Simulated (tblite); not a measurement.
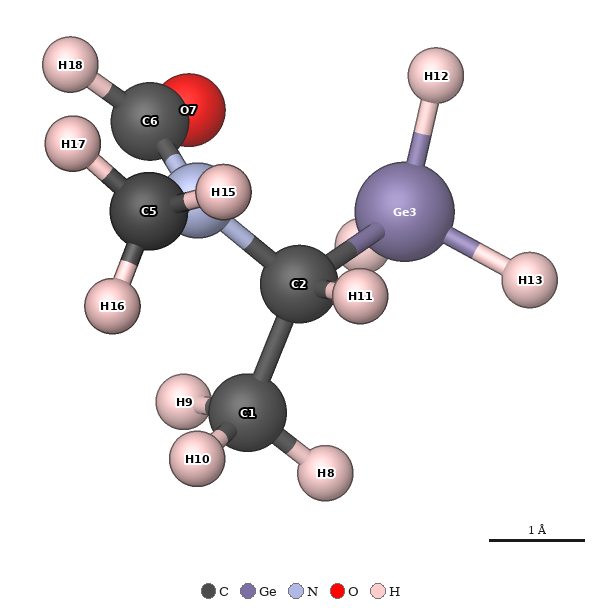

*The structure as given in the input (ball-and-stick view, seen at a tilt; atoms are numbered from 1 in the order of the input). Sticks mark near contacts.*

## Relaxed scan, with input and output: C$_{4}$H$_{11}$GeNO

C$_{4}$H$_{11}$GeNO, computed with GFN2-xTB relaxed scan under a harmonic restraint, gas phase (tblite 0.8.0).

Input file
```
{"job": {"xc": "GFN2-xTB", "basis": "xTB", "coordinate": [["t", [6, 5, 3, 1], 0.25], ["t", [6, 5, 3, 4], 0.25], ["t", [17, 5, 3, 1], 0.25], ["t", [17, 5, 3, 4], 0.25]], "kind": "drive"}, "charge": 0, "multiplicity": 1}
C      0.097254    -1.381621    -1.082055
C      0.217911    -0.568541     0.203311
Ge     2.124637     0.021794     0.461113
N     -0.709324     0.545975     0.194227
C     -2.075865     0.296295     0.569039
C     -0.281661     1.734801    -0.213660
O      0.864638     1.978625    -0.539410
H      0.811905    -2.202286    -1.057991
H      0.326622    -0.752569    -1.940137
H     -0.902117    -1.798014    -1.209992
H     -0.056909    -1.203798     1.052739
H      2.302168     1.067389     1.509723
H      2.759626    -1.229196     1.054688
H      2.877474     0.292595    -0.789933
H     -2.121304    -0.076829     1.595386
H     -2.528257    -0.448326    -0.090003
H     -2.651819     1.218156     0.503397
H     -1.063736     2.511869    -0.232099
```

The first line tells a small driver script what to run in tblite; the rest is the geometry in Å.

Run on 1 CPU thread, shared host.

Launch command:
```bash
OMP_NUM_THREADS=1 python <driver script> task.json out
```

The program's output
```
point  coordinate     E/eV
  0     12.600     -628.37596
  1     26.600     -628.20894
  2     40.800     -627.93456
  3     55.800     -627.59839
  4     71.700     -627.29401
  5     88.800     -627.18065
  6    104.900     -627.26208
  7    120.700     -627.45841
  8    135.900     -627.71588
  9    150.400     -627.93426
 10    164.600     -628.07362
 11    178.600     -628.11630
```

Key numbers

```csv
quantity,value
outcome,converged
wall time,3.4 s
peak memory,0.19 GiB
```

Hardware used: one thread of Arm Neoverse V1. The machine was shared with other jobs.
